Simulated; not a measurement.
# AlFH3O: the cost of one run

All numbers below are computed with an electronic-structure code (UKS B3LYP/def2-SVP).

## (1) The system as given

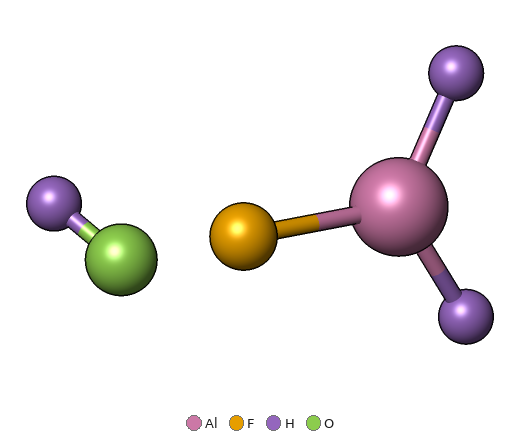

The starting structure, seen from a chosen angle (aluminium pink, fluorine amber, hydrogen purple, oxygen green).

Coordinates:

```xyz
6

Al    0.0000    0.0000    0.0000
F     0.0000    0.0000    1.9400
H     1.3510    0.0000   -0.7800
H    -1.3510    0.0000   -0.7800
O     0.0000    0.0000    3.4700
H    -0.5144   -0.8011    3.8071
```

## (2) A restrained relaxation towards end A

Springs on the bonds that form and break draw the guess towards this end; the thresholds are loose.

The input, input.yaml:

```yaml
crystal:
  periodic: [false, false, false]
  atoms:
    - { symbol: Al, position_ang: [0.0, 0.0, 0.0] }
    - { symbol: F, position_ang: [0.0, 0.0, 1.94] }
    - { symbol: H, position_ang: [1.351, 0.0, -0.78] }
    - { symbol: H, position_ang: [-1.351, 0.0, -0.78] }
    - { symbol: O, position_ang: [0.0, 0.0, 3.47] }
    - { symbol: H, position_ang: [-0.5144, -0.8011, 3.8071] }
magnetization:
  spin_polarized: true
  initial_magnetization: 1
basis:
  gaussian: { orbitals: def2-SVP }
hamiltonian:
  xc: b3lyp
relax:
  f_tol: 0.15
  max_steps: 25
  restrain:
    - { distance: [1, 4], at: 2.43, k: 30.0 }
    - { distance: [0, 1], at: 1.69, k: 30.0 }
output:
  orbitals: {}
```

Started as:

```sh
> dft run input.yaml --threads 1 --pin off --max-ram 2048MiB --backend cpu --events-out ev --progress --plain --runs-dir out
```

**Question.** How long does this run take on 1 thread of Arm Neoverse V1, shared host, and how much memory does it need?

About 95 s, with a peak of 0.15 GiB.
